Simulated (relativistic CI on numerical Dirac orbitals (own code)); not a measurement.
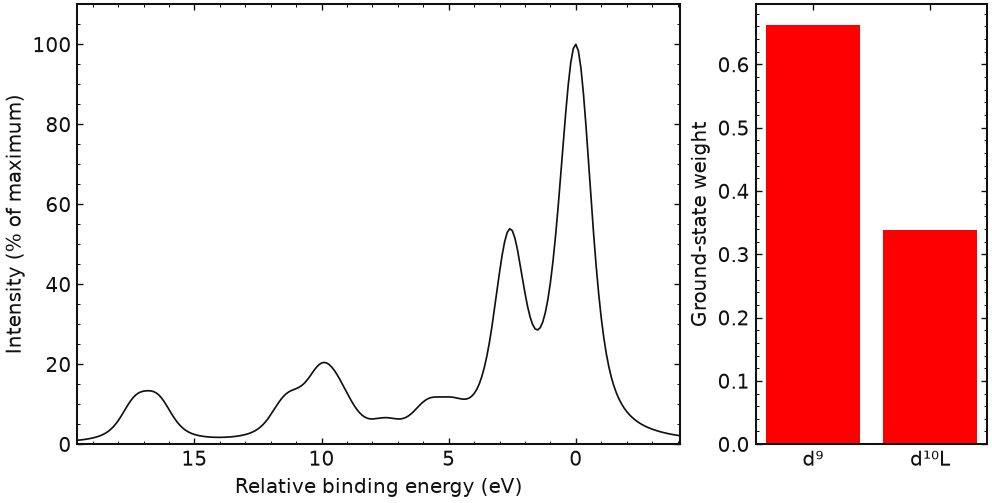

3p photoemission of nominal Cu²⁺ (d⁹) with Δ = 1.6, U_dd = 6.6, U_pd = 8.3, 10Dq = 0.85 (ligand 0.4), V(eg) = 2.75, V(t2g) = −1.21 eV, final-state hopping scaled by 0.9. Charge-transfer multiplet model of a cubic metal–ligand cluster, up to 1 ligand hole (L), atomic integrals computed for Dirac–Coulomb–Breit ions and scaled by 0.8, 20 K, Voigt broadening (Lorentzian 0.9 eV, Gaussian 0.8 eV). Energies are counted from the highest peak in the lower part of the range.

### Describe the spectrum and the ground state.

The main maxima lie at 0.0 eV (100), 2.6 eV (54), 9.9 eV (20) and 16.8 eV (13), heights in % of the largest. The ground state is 66 % d⁹ and 34 % d¹⁰L, with 9.34 d electrons and S = 0.50.
